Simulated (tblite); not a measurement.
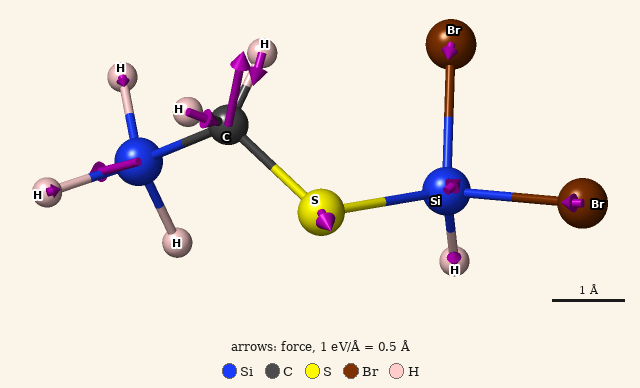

Starting geometry of CH₆Br₂SSi₂ with the computed forces as purple arrows. The picture is a ball-and-stick view, seen from a free direction.

These are results of tblite, GFN2-xTB geometry optimisation, gas phase, not measurements. 

Is this structure relaxed? If not, where do the atoms go?

Answer. It isn't relaxed: the largest force vector, on the C atom, is 2.40 eV/Å. The final displacements have little in common with the starting forces (cosine between the two patterns 0.10). The largest move after the best rigid fit is that of an H atom, 1.39 Å. Largest moves by element: H 1.39 Å, Br 0.69 Å, S 0.63 Å, Si 0.30 Å, C 0.29 Å. Some distances before and after: C–Si 1.843 → 1.910 Å, Br–Si 2.267 → 2.206 Å, C–H 1.126 → 1.089 Å, C–S 1.801 → 1.827 Å. Bond angles that change, for instance: C–S–Si 113.3° → 102.6°, S–C–H 108.6° → 103.7°, C–Si–H 111.8° → 107.4°. Among other motions, groups turn about C–Si by about 50°, S–Si by about 30°. The energy falls by 33.6 kJ/mol in 94 geometry steps. The run took 0.94 s on 1 thread of Arm Neoverse V1 (shared host).
